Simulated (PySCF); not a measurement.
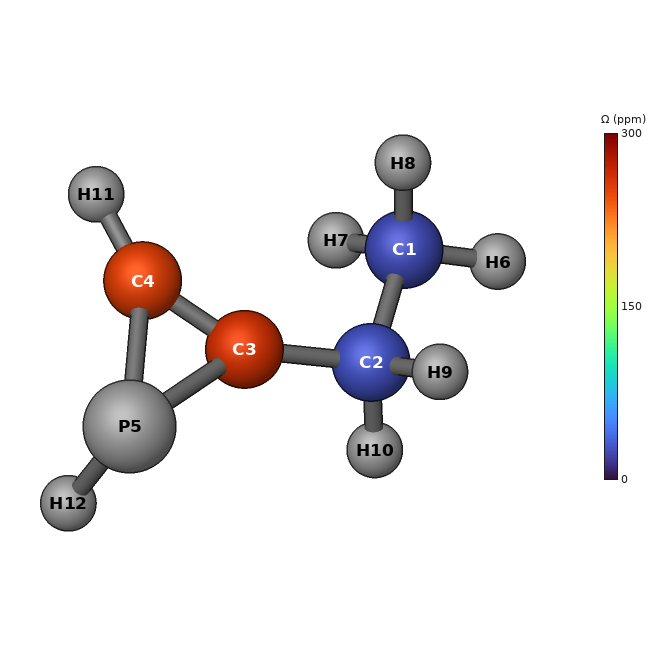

The C atoms are coloured by the span of their shielding tensor. The geometry was computed by an optimisation with GFN2-xTB. No frequency run is at hand to confirm it as a minimum. Properties computed with GIAO PBE0/pcSseg-1 NMR shielding, non-relativistic, gas phase (PySCF 2.14.0). Principal shieldings σ11 ≤ σ22 ≤ σ33, span Ω = σ33 − σ11, skew κ = 3(σiso − σ22)/Ω.

Give the shielding tensors of the C atoms.

```tsv
atom	σ11	σ22	σ33	σiso	Ω	κ
C1	161.3	167.9	186.9	172.0	25.6	0.49
C2	144.4	156.9	172.5	157.9	28.1	0.11
C3	−99.3	82.2	160.6	47.8	259.9	−0.40
C4	−69.9	118.8	182.2	77.0	252.1	−0.50
```

Shieldings and span in ppm.

The geometry is semi-empirical. Around P such bond lengths and angles can be off by a tenth of an ångström or more and by several degrees, and values that hang on the shape move with them.

The PBE0/pcSseg-1 NMR shielding run behind this (12 atoms in its input) took 10 s on one thread (processor not recorded).
